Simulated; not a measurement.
# Atoms in AsP

AsP, hexagonal, space group P6₃/mmc (No. 194), with a = 3.493 Å and c = 6.497 Å. Cell and atoms were relaxed with LDA.

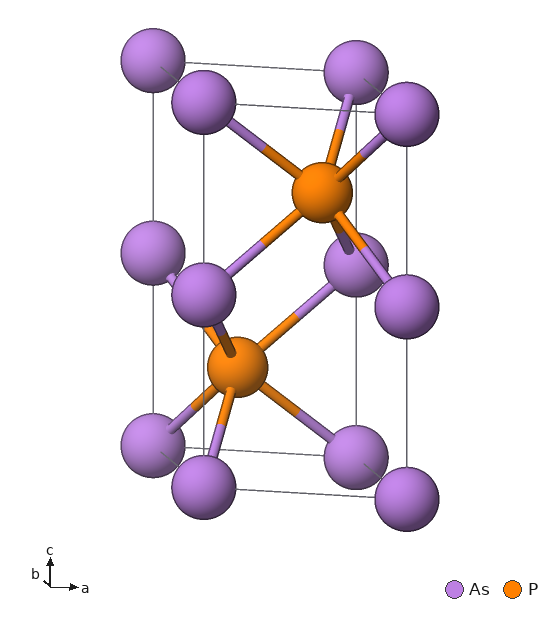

The frame is the conventional cell.

Around each As lie six P, at the corners of an octahedron, 2.59 Å away. Each P has six As neighbours, 2.59 Å away, at the corners of a trigonal prism. The bonds link all atoms into one three-dimensional net.

With 2 formula units in a cell of 68.6 Å³ the density is 5.12 g/cm³. The structure was constructed for the calculation and doesn't come from an experiment.

The run (cell relaxation, LDA, AsP, 4 atoms, k-mesh 15×15×8, cutoff 420 eV) took 32 s on 2 threads of AMD EPYC 9R45 (Zen 5), shared host.
